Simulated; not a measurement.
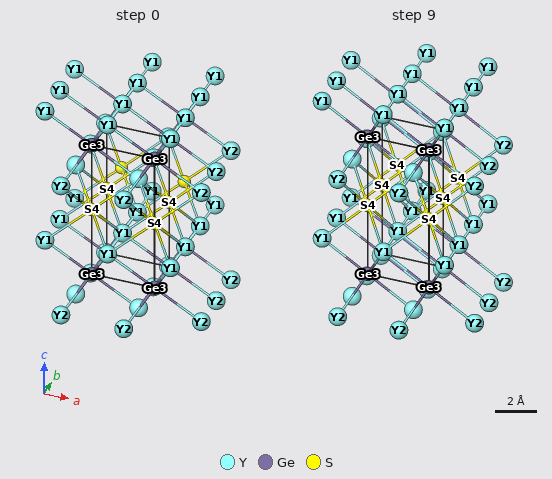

The structure of a crystal of Y2GeS (a generated structure, set up in P-3m1) before (left) and after (right) a relaxation, at one scale.

The picture is a ball-and-stick view of the cell of the calculation, repeated 1 × 2 × 1 with one cell outlined, seen slightly off an axis.

Method: DFT PBE, scalar-relativistic, plane waves, PAW.

The input:
```yaml
crystal:
  lattice:
    - [4.0682632107, 0.0, 0.0]
    - [-2.0341316053, 3.5232192897, 0.0]
    - [0.0, 0.0, 6.5938899767]
  atoms:
    - { symbol: "Y", position: [0.3333333333, 0.6666666667, 0.2446250386] }
    - { symbol: "Y", position: [0.6666666667, 0.3333333333, 0.7553749614] }
    - { symbol: Ge, position: [0.0, 0.0, 0.0] }
    - { symbol: S, position: [0.0, 0.0, 0.5] }
basis:
  ecutwfc: 420
kpoints:
  mp_grid: { grid: [12, 12, 8] }
hamiltonian:
  xc: pbe
scf:
  occupations: { method: gaussian, width: 0.1 }
output:
  forces: true
  stress: true
  eigenvalues: true
relax:
  adjacent_minimum: "off"
  f_tol: 0.01
  max_steps: 80
  cell: { stress_tol: 0.05 }
```

Command:
```bash
dft run input.yaml --threads 1 --pin off --max-ram 2048MiB --backend cpu --events-out ev --progress --plain --runs-dir out
```

> What changed between the two?

Over 6 accepted moves (9 points after the start) the energy falls by 18.8 meV per cell of the calculation. The largest force component goes from 0.016 to 0.0016 eV/Å. Pressure: 0.16 GPa at the start and 0.02 GPa at the end. The line search rejected the trial steps at points 5, 7 of the run, counted from 0. The SCF was repeated once at an unchanged geometry on a basis and grid sized afresh for the cell, which shifted the energy by 0.2 meV per cell of the calculation at most. No atom moves by more than 0.005 Å relative to the cell. The drawn cell changes as follows: a = b 4.068 → 3.965 Å (−2.5 %), c 6.594 → 7.008 Å (+6.3 %); the volume changes by +1.0 %. Near-neighbour distances that change, for instance: Y1–S4 2.890 → 2.906 Å, Y1–Ge3 2.849 → 2.860 Å. Bond angles that change, for instance: Ge3–Y1–S4 70.1° → 74.8°, Y1–S4–Y1 89.5° → 86.0°, S4–Y1–S4 89.5° → 86.0°. The space group stays P-3m1 (No. 164). The run took 3.3 min on 1 thread of Arm Neoverse V1 (shared host), peak memory 0.56 GiB.
